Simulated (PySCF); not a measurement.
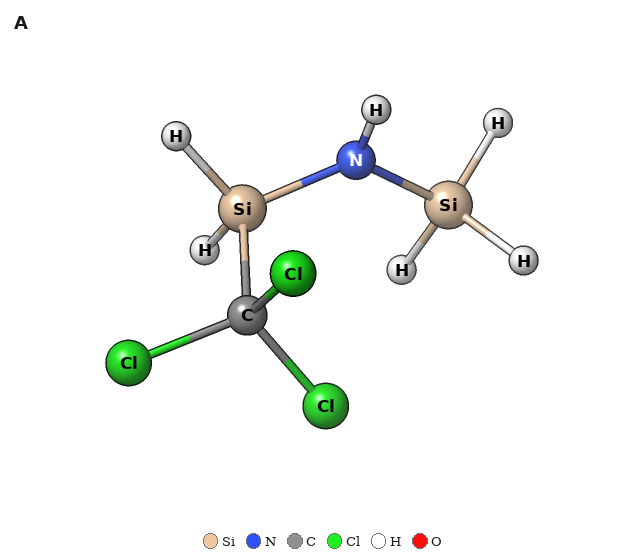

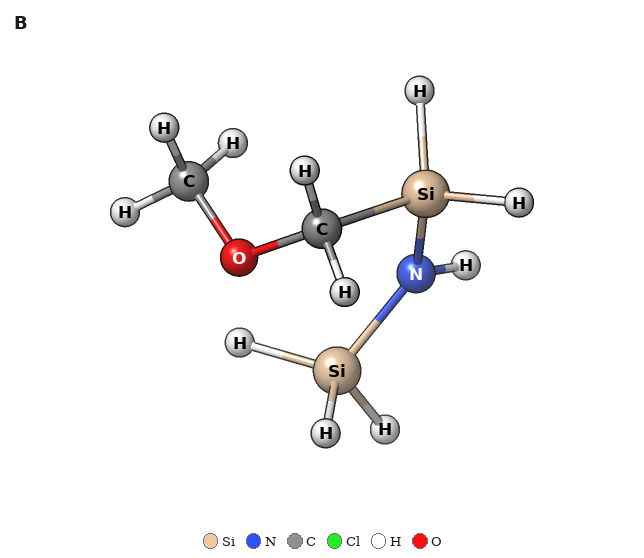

Two related species, optimised with PBE0-D3(BJ)/def2-SVP; properties computed with PySCF 2.14.0. Both: charge 0, singlet.

What are A and B?

Answer. A is CH6Cl3NSi2 ([SiH3]N[SiH2]C(Cl)(Cl)Cl), B is C2H11NOSi2 (COC[SiH2]N[SiH3]).

Compare them. With PBE0/def2-SVPD: dipole moment (D), HOMO–LUMO gap (eV), HOMO energy (Kohn–Sham orbital) (eV), lowest vertical singlet excitation (eV), mean static polarisability (bohr³). With ωB97X-D/pcSseg-1: shielding of N (ppm). With PBE0/pcSseg-1: Hirshfeld charge of N (e), IAO charge of N (e). With PBE0-D3(BJ)/def2-SVP: mean N–H length (Å), mean N–Si length (Å).

```json
{"quantity": "dipole moment (D)", "A": "1.82", "B": "1.44"}
{"quantity": "HOMO–LUMO gap (eV)", "A": "6.90", "B": "7.40"}
{"quantity": "HOMO energy (Kohn–Sham orbital) (eV)", "A": "−7.88", "B": "−7.30"}
{"quantity": "lowest vertical singlet excitation (eV)", "A": "5.71", "B": "6.03"}
{"quantity": "mean static polarisability (bohr³)", "A": "114.5", "B": "91.4"}
{"quantity": "shielding of N (ppm)", "A": "251.7", "B": "273.4"}
{"quantity": "Hirshfeld charge of N (e)", "A": "−0.32", "B": "−0.33"}
{"quantity": "IAO charge of N (e)", "A": "−0.92", "B": "−0.93"}
{"quantity": "mean N–H length (Å)", "A": "1.017", "B": "1.016"}
{"quantity": "mean N–Si length (Å)", "A": "1.737", "B": "1.743"}
```

Each is one conformer, and no frequency run is at hand to confirm it as a minimum.

Wall time of the runs with 13 to 17 atoms in the input: PBE0/pcSseg-1 NMR shielding (2 runs), 74 to 83 s each; wB97X-D/pcSseg-1 NMR shielding (2 runs), 78 to 94 s each; PBE0-D3(BJ)/def2-SVP geometry optimisation (2 runs), 2.6 to 9.5 min each; TDDFT PBE0/def2-SVPD (2 runs), 8 to 11 min each. They ran on one thread of Intel Xeon at 2.5 GHz. The times give a sense of scale, and aren't a controlled comparison. The hosts were shared, so the times are rough.
